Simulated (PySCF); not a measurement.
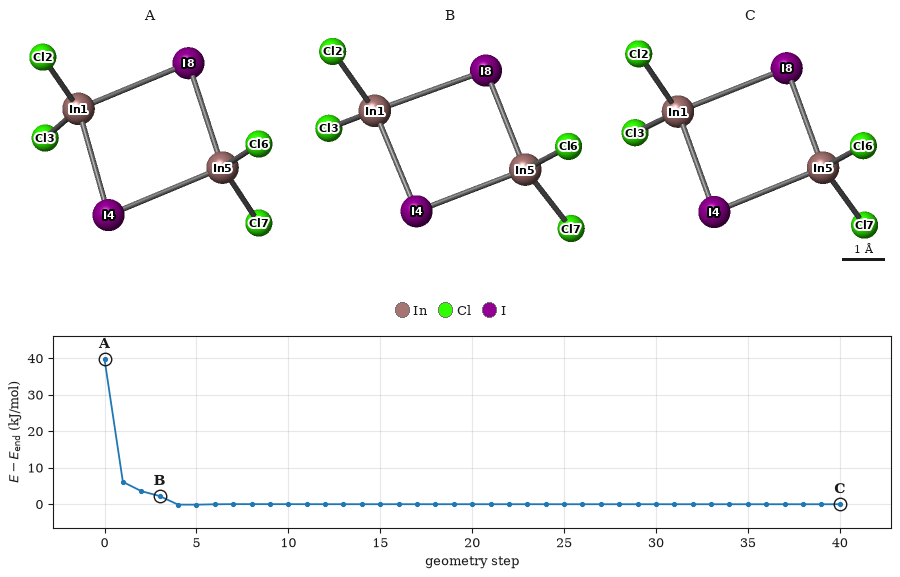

Frames of a relaxation of In₂I₂Cl₄, marked on the history of the run. Style: ball-and-stick. Shown from a free direction.

The start comes from GFN2-xTB. Its atoms were then displaced at random by about 0.03 Å.

Method: PBE0-D3(BJ)/def2-SVP geometry optimisation, gas phase (PySCF 2.14.0, density-fitted response routines). 

### Describe the path.

The relaxation stopped without meeting its thresholds, so the last structure isn't shown to be converged. After 40 geometry steps the energy has fallen by 39.8 kJ/mol. The atom that moves furthest after the best rigid fit is Cl3 (0.28 Å). By element the largest moves are Cl 0.28 Å, I 0.16 Å, In 0.09 Å. Among the contacts that change: I4–In5 2.991 → 2.840 Å, In1–Cl2 2.193 → 2.327 Å, In5–I8 2.942 → 2.837 Å, In1–I8 2.912 → 2.839 Å. Among the angles between lasting bonds that change: Cl2–In1–Cl3 133.2° → 124.2°, Cl3–In1–I4 101.4° → 109.8°, Cl3–In1–I8 102.7° → 108.2°. From step 0 to 3: Cl3 moves most (0.45 Å), energy −37.6 kJ/mol. From step 3 to 40: Cl7 moves most (0.20 Å), energy −2.24 kJ/mol.

```
step  E − E(0), kJ/mol
   0              0.00
   1            -33.68
   2            -36.21
   3            -37.57
   4            -39.91
   5            -39.93
   6            -39.82
   7            -39.78
   8            -39.78
   9            -39.78
  10            -39.79
  12            -39.79
  13            -39.79
  15            -39.79
  16            -39.80
  18            -39.80
  19            -39.80
  21            -39.80
  23            -39.80
  24            -39.80
  26            -39.80
  27            -39.80
  29            -39.80
  31            -39.80
  32            -39.80
  34            -39.80
  35            -39.81
  37            -39.81
  38            -39.81
  40            -39.81
```

The PBE0-D3(BJ)/def2-SVP geometry optimisation behind this (8 atoms in its input) lasted 24 min of wall time on one thread of Arm Neoverse V1, with a peak memory of 1.1 GiB. The host was shared with other jobs, which can slow a run.
